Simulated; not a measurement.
**Ionisation potential and electron affinity of WSe2 (2H monolayer)**

Aim: where the band edges of WSe2 (2H monolayer) lie below the vacuum, level by level.

Method: density functionals and G0W0, plane waves, PAW, Coulomb interaction cut off across the vacuum.

## Step 1: Set-up

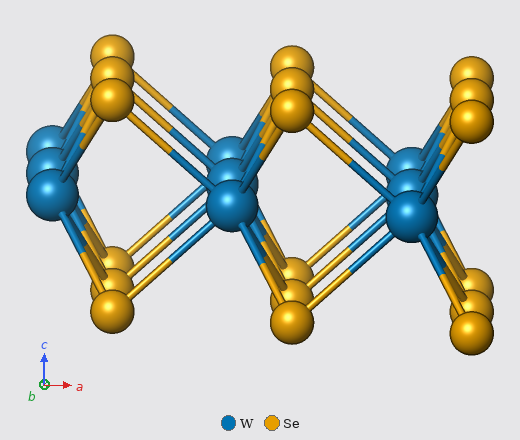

The cell as given, nearly edge on (tungsten blue, selenium orange). 3×3×1 cells are drawn.

The cell holds 3 atoms: 1 W and 2 Se. Its edges and angles: a = 3.285 Å, b = 3.285 Å, c = 29.900 Å, α = 90.0°, β = 90.0°, γ = 120.0°. Vacuum lies along c.

The structure was relaxed with PBE-D3(BJ). In the band run's own cell and settings the largest force is 0.12 eV/Å. The runs that relaxed it are not among those shown. Spin-orbit coupling is left out unless a step names it. The default PAW set here is soft_1. Its files were made with PBE. The Coulomb interaction is cut off across the vacuum.

## Step 2: PBE, 6×6×1 mesh

Levels along a band path, at the cheap level, show where the edges lie and whether the meshes to come will hold them.

This step: DFT, PBE, plane waves, PAW.

input.yaml

```yaml
crystal:
  lattice:
    - [3.2850216984, 0.0, 0.0]
    - [-1.6425108492, 2.8449122428, 0.0]
    - [0.0, 0.0, 29.9]
  atoms:
    - { symbol: W, position: [0.3333333333, 0.6666666667, 0.5] }
    - { symbol: Se, position: [0.6666666667, 0.3333333333, 0.5563468722] }
    - { symbol: Se, position: [0.6666666667, 0.3333333333, 0.4436531278] }
  periodic: [true, true, false]
kpoints:
  mp_grid: { grid: [6, 6, 1] }
  band_path:
    path:
      - [0, 0, 0]
      - [0.5, 0, 0]
      - [0.3333333333333, 0.3333333333333, 0]
      - [0, 0, 0]
    npoints: 10
hamiltonian:
  xc: pbe
  pseudopotentials: { kind: paw, paw: { folder: "./paw" } }
scf:
  occupations: { method: fermi_dirac, width: 0.02 }
  n_extra_bands: 5
output:
  eigenvalues: true
  forces: true
  stress: true
  write_density: true
  write_potential: true
  elf: true
  volumetric_format: npy
```

The run is started by

```
$ dft run input.yaml --threads 3 --pin off --max-ram 92160MiB --backend cuda --events-out ev --progress --plain --runs-dir out --devices 1 --max-vram 13GiB
```

Numbers of over 12 decimals in the logs are rounded to 6 here.

What it wrote:

```text
scf.n_extra_bands = 5 over 23 filled bands (N_el = 46.0): the run solves 28 bands
GPUs: using 1 of 1 available (devices: 1).
Engine: dft, x86_64-unknown-linux-gnu
Pseudopotentials: kind: paw
Pseudopotential: W, paw, valence charge 14, recommended cutoff 420 eV (normal), <dir>
Pseudopotential: Se, paw, valence charge 16, recommended cutoff 420 eV (normal), <dir>
Functional definition: PBE
  parameter kappa = 0.804
  parameter beta = 0.066725
  exchange = pbe_x(kappa = kappa, mu = beta*pi^2/3)
  correlation = pbe_c(beta = beta)
device memory: the entry about to start is reckoned to put 4.0 GiB on a device that reports 70.0 GiB free (of which the cap on the GPU budget leaves the run 13.0 GiB)
GPU FFT provider: cuFFT
GPU libraries: cuBLAS 13.8.2, cuFFT 12.4.0, cuSOLVER 12.3.4
Crystal: 3 atoms, lattice volume = 279.433 Å³
Basis set: ecut = 420 eV, 5559 PW (Γ), exchange–correlation on 48×48×400 points (8 copies of the dense FFT grid, shifted against one another)
Bands: 28, of which v1, the nominal top of the filled ones, is band 23 counted from 1 (22 counted from 0)
Symmetry: 12 space group operations
Space group: P-6m2 (ITA 187), of the structure as read, at distance tolerance 6.5e-5 Å
k-points: 7 of 36 (time reversal used)
Non-local potential: W, projectors of the file, l = 0: 3, l = 1: 2, l = 2: 2, l = 3: 1
Non-local potential: Se, projectors of the file, l = 0: 2, l = 1: 2, l = 2: 3, l = 3: 1
PAW form: soft (Blöchl's): semilocal exchange-correlation on the pseudo side does not see the compensation charge
PAW one-centre angular grid: W, 590 points (default); XC on 64 Gauss nodes
PAW one-centre angular grid: Se, 590 points (default); XC on 64 Gauss nodes
Initial density: superposition of atomic densities (neutral atoms: chi_scale 0, normalization atom)
Initial wavefunctions: pseudopotential atomic-orbital guess
GPU buffer pool allocated for 115200 grid points (all kernels)
GPU transforms: local potential and band sums: pruned to the plane-wave sphere, on 24×24×200
Functional: x = pbe(κ = 0.804, μ = 0.219515), c = pbe(β = 0.066725)
iter 1 solved again at ethr=2.39e-3 eV; its pass at ethr=3.10e-3 eV (dr2=1.10e0 eV) is discarded
SCF iter   1: F=—  HF=-21326.063203 eV  |F-HF|=—  |Δ(HF+E_count)|=         —  Δρ=1.59e-2  dr2=1.09e0  ethr=2.39e-3  ⟨swp⟩=1.6  Hψ=1670  notcnv=0
preconditioner: auto → Resta (q_TF=auto, 2.020 Å⁻¹)  ε∞=2.1  [insulator: Δε(μ)=1.597 eV  Ē_g=9.036 eV  σ=0.020 eV  W_gap=1.00  n_scr=18 (ndim 8)  ℏωp=9.4 eV  f_vac=0.757  D(μ)=0.00/eV (n_scr^D=0)  ε∞_Penn≈2.1  vacuum switching on, ρ_ref=5.9e-3 e/Å³]
SCF iter   2: F=—  HF=-21325.793092 eV  |F-HF|=—  |Δ(HF+E_count)|=   2.70e-1  Δρ=8.33e-3  dr2=1.71e-1  ethr=2.38e-3  ⟨swp⟩=4.1  Hψ=366  notcnv=0
SCF iter   3: F=—  HF=-21325.803125 eV  |F-HF|=—  |Δ(HF+E_count)|=   1.00e-2  Δρ=5.46e-3  dr2=2.89e-1  ethr=3.72e-4  ⟨swp⟩=3.9  Hψ=449  notcnv=0  defer=7
SCF iter   4: F=—  HF=-21325.763055 eV  |F-HF|=—  |Δ(HF+E_count)|=   4.01e-2  Δρ=1.81e-3  dr2=9.30e-3  ethr=3.72e-4  ⟨swp⟩=3.0  Hψ=291  notcnv=0  defer=7
SCF iter   5: F=—  HF=-21325.762799 eV  |F-HF|=—  |Δ(HF+E_count)|=   2.56e-4  Δρ=3.23e-4  dr2=2.94e-4  ethr=2.02e-5  ⟨swp⟩=3.7  Hψ=457  notcnv=0  defer=7
SCF iter   6: F=—  HF=-21325.762787 eV  |F-HF|=—  |Δ(HF+E_count)|=   1.21e-5  Δρ=1.14e-4  dr2=2.67e-5  ethr=6.40e-7  ⟨swp⟩=4.3  Hψ=465  notcnv=0  defer=7
SCF iter   7: F=—  HF=-21325.762971 eV  |F-HF|=—  |Δ(HF+E_count)|=   1.83e-4  Δρ=1.84e-5  dr2=9.69e-7  ethr=5.81e-8  ⟨swp⟩=3.3  Hψ=420  notcnv=0  defer=7
SCF iter   8: F=-21325.762971 eV  HF=-21325.762971 eV  |F-HF|=2.53e-8  |Δ(HF+E_count)|=   2.25e-7  Δρ=4.92e-6  dr2=6.84e-8  ethr=2.17e-10  ⟨swp⟩=26.4  Hψ=2474  notcnv=0
SCF 1 converged in 8 iterations: F = -21325.762971 eV  dr2 = 6.84e-8
[...]
device memory: the entry about to start is reckoned to put 2.4 GiB on a device that reports 68.3 GiB free (of which the cap on the GPU budget leaves the run 13.0 GiB)
NSCF: frozen V_eff on 31 k-points, pencils in batches of 32, up to order 124
WARN: The input density's exchange-correlation potential varies sharply where the density is thin. Do not read a vacuum level from v_tot or v_xc, or from such a field of the output density. On a cell that repeats whose density bears no net charge and no dipole along the vacuum's axis use v_es (v_loc + v_h of the components); under efield.dipole_correction with no amplitude use v_es + v_field, which holds any external [...]
SCF converged after 8 iterations
Free energy (F): -21325.762971 eV
Harris-Foulkes:  -21325.762971 eV  (|F-HF|=2.53e-8)
Internal energy: -21325.762971 eV  (E = F + TS)
E sigma→0 (E₀):  -21325.762971 eV
Fermi energy:    -4.239574 eV
--- Per-component energies (eV) ---
  E_band       = -1655.546043
  E_kinetic    = 644.230212
  E_local      = -123780.121314  (includes V_loc(G=0)·N_el)
  E_nonlocal   = -733.820076
  E_hartree    = 61582.476705
  E_xc         = -438.536177
  E_vxc        = -413.027825  (∫ρ·V_xc dr)
  E_paw        = -12837.529965  (= ΣΔE_a)
  E_vpaw       = -537.725923  (= ΣTr[D̂ρ^β])
  E_aug_tail   = -0.000616  (compensation charges beyond the density's cutoff)
  E_ewald      = 54237.538260
  E_smearing   = -0.000000  (= −TS)
  E_closure    = -0.000000  (closes the sum)
  Σ components = -21325.762971   (vs F -21325.762971, Δ=0.00e0)
--- Forces (eV/Å), atoms counted from 1 ---
  atom   1  W      0.00000000     0.00000000     0.00000000
  atom   2  Se    -0.00000000    -0.00000000     0.11552520
  atom   3  Se    -0.00000000    -0.00000000    -0.11552520
  max |Σ_I F_I| component: 3.93e-17 eV/Å
--- 2D stress c σ (N/m, compression-positive) ---
        1.824496       0.000000       0.000000
        0.000000       1.824496       0.000000
        0.000000       0.000000       0.000000
  P = ½ c Tr σ = 1.8245 N/m
--- Band table (eV; the first three rows and the last of 7) ---
  k-point 0: bands = [... 19 lower, -7.3205, -6.2215, -6.2215, -5.4832, -2.0622, -2.0622, -1.9105, -1.9105, ... 1 higher]
  k-point 1: bands = [... 19 lower, -6.9659, -6.8195, -6.3931, -5.6633, -2.9760, -2.5010, -2.3518, -1.4801, ... 1 higher]
  k-point 2: bands = [... 19 lower, -7.6756, -7.0684, -6.3146, -6.2190, -2.9264, -2.7262, -1.8160, -0.8175, ... 1 higher]
  k-point 6: bands = [... 19 lower, -8.7996, -8.3892, -7.4604, -5.0532, -3.3797, -2.2789, -1.5254, -0.0513, ... 1 higher]
```

Wall time 20 s (1 × NVIDIA H100 80GB HBM3 (shared by 6 runs) with 3 threads of AMD EPYC 7R13 (Zen 3), shared host); peak memory 0.99 GiB; 5 s of CPU time.

In the SCF lines HF is the Harris–Foulkes energy and dr2 the Hartree energy of the density residual, in eV; the loop may stop once dr2 is under the threshold and the program's other checks hold. Hψ counts applications of the Hamiltonian.

Numbers from this step:

```
filled bands                    : 23
gap                             : 1.651 eV
valence top at                  : K
conduction bottom at            : k = (0.167, 0.167, 0.000)
least direct gap                : 1.674 eV
cell height                     : 29.90 Å
thickness between outer atoms   : 3.370 Å
ionisation potential (top face) : 5.053 eV
electron affinity (top face)    : 3.402 eV
```

The gap is indirect, with the least direct gap 0.02 eV higher.

The planar mean of the electrostatic potential energy by height above the sheet's middle:

```
height above the sheet's middle (Å)  planar mean of the electrostatic potential energy (eV)
                                 -6                                                 -2.1e-4
                                 -5                                                -0.00323
                                 -4                                                 -0.0556
                                 -3                                                   -1.06
                                 -2                                                   -8.30
                                 -1                                                   -10.5
                                  0                                                   -18.6
                                  1                                                   -10.5
                                  2                                                   -8.30
                                  3                                                   -1.06
                                  4                                                 -0.0556
                                  5                                                -0.00323
                                  6                                                 -2.1e-4
```

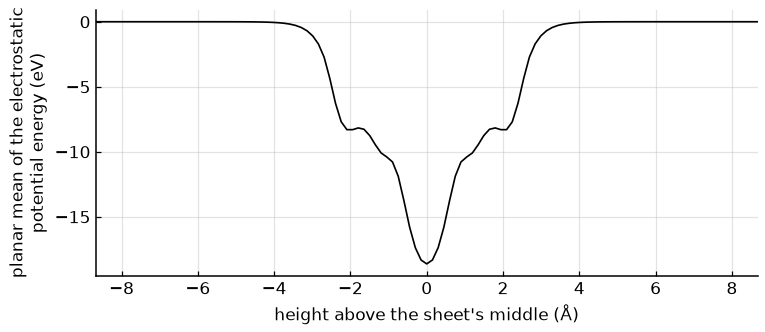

Planar mean of the electrostatic potential energy, plotted against height above the sheet's middle.

## Step 3: HSE06, 6×6×1 mesh

The screened hybrid is the usual rung above semilocal functionals: a quarter of exact exchange, cut off beyond a few ångström.

This step: DFT, HSE06, plane waves, PAW.

input.yaml, as its differences from that of step 2:

```diff
@@ -14,12 +14,12 @@
     path:
-      - [0, 0, 0]
-      - [0.5, 0, 0]
-      - [0.3333333333333, 0.3333333333333, 0]
-      - [0, 0, 0]
-    npoints: 10
+      - [0.0, 0.0, 0.0]
+      - [0.5, 0.0, 0.0]
+      - [0.3333333333, 0.3333333333, 0.0]
+      - [0.1666666667, 0.1666666667, 0.0]
+    npoints: 1
 hamiltonian:
-  xc: pbe
+  xc: hse06
   pseudopotentials: { kind: paw, paw: { folder: "./paw" } }
 scf:
-  occupations: { method: fermi_dirac, width: 0.02 }
+  occupations: { method: fixed }
   n_extra_bands: 5
@@ -27,4 +27,2 @@
   eigenvalues: true
-  forces: true
-  stress: true
   write_density: true
```

What it wrote:

```text
[...]
GPUs: using 1 of 1 available (devices: 1).
[...]
davidson cushion auto → on  (no smearing: the cushion is to keep the highest requested band from converging to the state above it; pin scf.eigensolver.cushion to override)
[...]
GPU FFT provider: cuFFT
GPU libraries: cuBLAS 13.8.2, cuFFT 12.4.0, cuSOLVER 12.3.4
Crystal: 3 atoms, lattice volume = 279.433 Å³
Basis set: ecut = 420 eV, 5559 PW (Γ)
Bands: 28, of which v1, the nominal top of the filled ones, is band 23 counted from 1 (22 counted from 0)
[... 1 set-up line left out ...]
[...]
k-points: 7 of 36 (time reversal used)
[...]
GPU buffer pool allocated for 115200 grid points (all kernels)
[...]
SCF iter   5: F=-21325.764787 eV  HF=-21325.764898 eV  |F-HF|=1.11e-4  |Δ(HF+E_count)|=   1.99e-3  Δρ=4.27e-4  dr2=2.55e-4  ethr=4.37e-5  ⟨swp⟩=2.9  Hψ=443  notcnv=0
SCF 1 stopped early in 5 iterations: F = -21325.764787 eV  dr2 = 2.55e-4
[...]
hybrid SCF converged: 2 outer / 10 inner (+5 warm-up), last move |dexx| = 6.13e-7 eV, tail = 2.79e-7 eV
Stability not checked: this state was not tested for a lower state beside it, because the functional holds exact exchange (a hybrid, or Hartree-Fock), whose exchange loop this test does not read (fock_operator; see scf.lower_state_search)
Free energy (F): -21329.667186 eV
Frozen-core exchange: fock
[...]
Internal energy: -21329.667186 eV  (E = F + TS)
E sigma→0 (E₀):  -21329.667186 eV
Fermi energy:    -5.438597 eV
[...]
--- Band table (eV; the first three rows and the last of 7) ---
  k-point 0: bands = [... 19 lower, -8.0425, -6.7716, -6.7716, -5.9229, -1.7860, -1.7860, -1.6393, -1.6393, ... 1 higher]
  k-point 1: bands = [... 19 lower, -7.6685, -7.4449, -7.0272, -6.1471, -2.7790, -2.2258, -2.1314, -1.1314, ... 1 higher]
  k-point 2: bands = [... 19 lower, -8.4193, -7.7810, -6.8873, -6.8401, -2.7319, -2.5196, -1.4836, -0.3874, ... 1 higher]
  k-point 6: bands = [... 19 lower, -9.7030, -9.2380, -8.2259, -5.4386, -3.2858, -1.9931, -1.1712, 0.5008, ... 1 higher]
  the weakly bound empty levels are not read free of the cell's end (exact_exchange)
```

Wall time 28 s (1 × NVIDIA H100 80GB HBM3 (shared by 6 runs) with 3 threads); peak memory 1.4 GiB; 24 s of CPU time.

Numbers from this step:

| Quantity | Value |
| --- | --- |
| gap | 2.153 eV |
| valence top at | K |
| conduction bottom at | K |
| least direct gap | 2.153 eV |
| cell height | 29.90 Å |
| thickness between outer atoms | 3.370 Å |
| ionisation potential (top face) | 5.439 eV |
| electron affinity (top face) | 3.286 eV |
| exact-exchange fraction | 0.25 |

The gap stands +0.50 eV against PBE, and the conduction bottom moves to (0.333, 0.333, 0.000).

## Step 4: G0W0@PBE, 247 bands, 9×9×1 mesh

Now the one-shot GW correction: screening in the RPA, then the self-energy of the levels asked for.

This step: G0W0 on PBE, plane waves, PAW.

input.yaml

```yaml
crystal:
  lattice:
    - [3.2850216984, 0.0, 0.0]
    - [-1.6425108492, 2.8449122428, 0.0]
    - [0.0, 0.0, 29.9]
  atoms:
    - { symbol: W, position: [0.3333333333, 0.6666666667, 0.5] }
    - { symbol: Se, position: [0.6666666667, 0.3333333333, 0.5563468722] }
    - { symbol: Se, position: [0.6666666667, 0.3333333333, 0.4436531278] }
  periodic: [true, true, false]
kpoints:
  mp_grid: { grid: [9, 9, 1] }
hamiltonian:
  xc: pbe
  pseudopotentials: { kind: paw, paw: { folder: "./paw" } }
scf:
  occupations: { method: fixed }
gw:
  n_empty_bands: 224
  ecut_chi: 50
  qp_bands: [v2, c2]
  qp_kpoints: band_edges
  screening: { model: contour_deformation }
```

What it wrote:

```text
GPUs: using 1 of 1 available (devices: 1).
[...]
GPU FFT provider: cuFFT
GPU libraries: cuBLAS 13.8.2, cuFFT 12.4.0, cuSOLVER 12.3.4
Crystal: 3 atoms, lattice volume = 279.433 Å³
Basis set: ecut = 420 eV, 5559 PW (Γ)
Bands: 28, of which v1, the nominal top of the filled ones, is band 23 counted from 1 (22 counted from 0)
[... 1 set-up line left out ...]
[...]
k-points: 12 of 81 (time reversal used)
[...]
1    25     -2.4144   -13.6939    -3.5664   -18.0456  0.7460    -1.6104    -1.6292  root
[...]
11    22     -7.4617   -19.4271     2.6135   -16.5797  0.7114    -7.6977    -7.6956  root
    11    23     -5.0559   -18.3833     0.5681   -17.8074  0.7387    -5.0637    -5.0637  root
    11    24     -3.3812   -15.6656    -3.2962   -19.7198  0.7360    -2.6081    -2.6231  root
    11    25     -2.2804   -12.5539    -3.7884   -17.0473  0.7424    -1.5598    -1.5755  root
[key lines of the parts left out:]
SCF converged after 9 iterations
Free energy (F): -21325.765404 eV
Fermi energy:    -5.055875 eV
```

Elapsed: 52 s, on 1 × NVIDIA H100 80GB HBM3 (shared by 6 runs) with 3 threads; peak memory 1.5 GiB; 68 s of CPU time.

Numbers from this step:

- bands summed: 247
- plane waves in the screening matrix: 197
- G0W0 gap on the mesh: 2.380 eV
- k of the valence top: 0.3333, 0.3333, 0
- k of the conduction bottom: 0.1111, 0.2222, 0
- starting gap on the mesh: 1.675 eV
- least direct G0W0 gap on the computed points: 2.441 eV

The gap on the mesh goes from 1.67 eV to 2.38 eV, a correction of +0.71 eV, though a band edge has moved to another state. The start differs from the 1.65 eV found before because this mesh misses an edge.

## Step 5: G0W0@PBE, 564 bands, 9×9×1 mesh

Another rung: the empty bands reach about as high as the screening cutoff, so the two stay in balance.

input.yaml, as its differences from that of step 4:

```diff
@@ -17,5 +17,6 @@
   occupations: { method: fixed }
+  convergence: { dr2_threshold: 1.0e-10 }
 gw:
-  n_empty_bands: 224
-  ecut_chi: 50
+  n_empty_bands: 541
+  ecut_chi: 90.0
   qp_bands: [v2, c2]
```

What it wrote:

```text
GPUs: using 1 of 1 available (devices: 1).
[...]
GPU FFT provider: cuFFT
GPU libraries: cuBLAS 13.8.2, cuFFT 12.4.0, cuSOLVER 12.3.4
Crystal: 3 atoms, lattice volume = 279.433 Å³
Basis set: ecut = 420 eV, 5559 PW (Γ)
Bands: 28, of which v1, the nominal top of the filled ones, is band 23 counted from 1 (22 counted from 0)
[... 1 set-up line left out ...]
[...]
k-points: 12 of 81 (time reversal used)
[...]
1    25     -2.4144   -13.6939    -3.8379   -18.0456  0.7416    -1.8934    -1.9007  root
[...]
11    22     -7.4617   -19.4271     2.3265   -16.5797  0.7089    -7.9942    -7.9826  root
    11    23     -5.0558   -18.3833     0.2950   -17.8074  0.7340    -5.3382    -5.3368  root
    11    24     -3.3811   -15.6656    -3.5816   -19.7198  0.7297    -2.9032    -2.9085  root
    11    25     -2.2803   -12.5540    -4.0104   -17.0473  0.7387    -1.7906    -1.7974  root
[key lines of the parts left out:]
SCF converged after 11 iterations
Free energy (F): -21325.765404 eV
Fermi energy:    -5.055809 eV
```

It took 85 s on 1 × NVIDIA H100 80GB HBM3 (shared by 6 runs) with 3 threads; peak memory 2.5 GiB; 1.9 min of CPU time.

This step gave:

```yaml
bands_summed: 564
plane_waves_in_the_screening_matrix: 581
g0w0_gap_on_the_mesh: 2.409 eV
k_of_the_valence_top: 0.3333, 0.3333, 0
k_of_the_conduction_bottom: 0.1111, 0.2222, 0
starting_gap_on_the_mesh: 1.675 eV
least_direct_g0w0_gap_on_the_computed_points: 2.428 eV
```

Against the run with 9×9×1 mesh, 224 empty bands, screening to 50 eV, the gap moves by +0.03 eV.

## Step 6: Edges on one scale

Energies in eV below the vacuum level of the top face. Times are wall times on 1 × NVIDIA H100 80GB HBM3 (shared by 6 runs) with 3 threads of AMD EPYC 7R13 (Zen 3), shared host, good to a factor of about two.

```
              level   mesh  ionisation potential  electron affinity  difference  time
                PBE  6×6×1                  5.05               3.40        1.65  20 s
              HSE06  6×6×1                  5.44               3.29        2.15  28 s
G0W0@PBE, 247 bands  9×9×1                  5.06               2.68        2.38  52 s
G0W0@PBE, 564 bands  9×9×1                  5.34               2.93        2.41  85 s
```

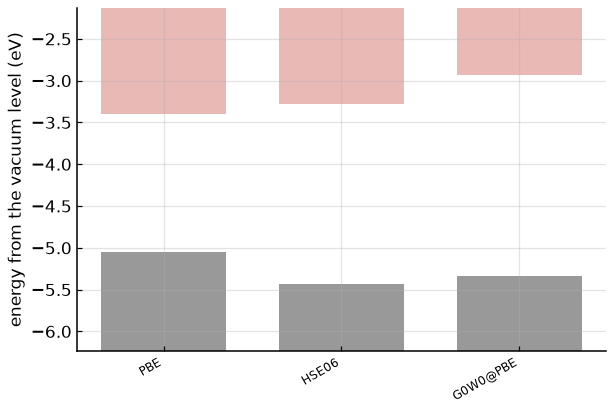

Valence (lower) and conduction (upper) bands against the vacuum level.

## Step 7: Summary of results

```json
{
  "PBE": "IP 5.05 eV, EA 3.40 eV",
  "HSE06": "IP 5.44 eV, EA 3.29 eV",
  "G0W0@PBE, 564 bands (short of the band limit)": "IP 5.34 eV, EA 2.93 eV",
  "estimated G0W0 limit": "IP 5.55 eV, EA 3.12 eV",
  "known limits": "not at the basis limit; coarse mesh for a sheet; no spin-orbit coupling"
}
```

From 247 to 564 bands the ionisation potential grows by +0.27 eV while the gap changes by +0.03 eV. A line in one over the bands estimates limits of 5.55 eV and 3.12 eV. Absolute G0W0 levels, the valence edge above all, usually converge more slowly with bands than the gap, and all values hold for this one mesh. The mesh in the plane is coarse for a sheet; gap and any exciton binding can still move on denser ones. The many-body steps are scalar-relativistic: spin-orbit coupling is not in them.

[Paths, hosts, dates, memory and timing lines, banners, echoed tables and standing remarks are left out of the program output.]

[Logs are printed without paths, hosts, clocks, repeated set-up lines and the standing remarks that a program may print on its own settings, such as how far it seeks lower states.]

[Runs of the session that timed out or met a known fault of the program may be left out.]

[Cells called generated may have been cut or substituted from an entry of the Crystallography Open Database or the Materials Project.]

[Hosts, paths, dates, database ids (printed as entryN), source tags and the programs' standing remarks are cut or masked in the printed files.]
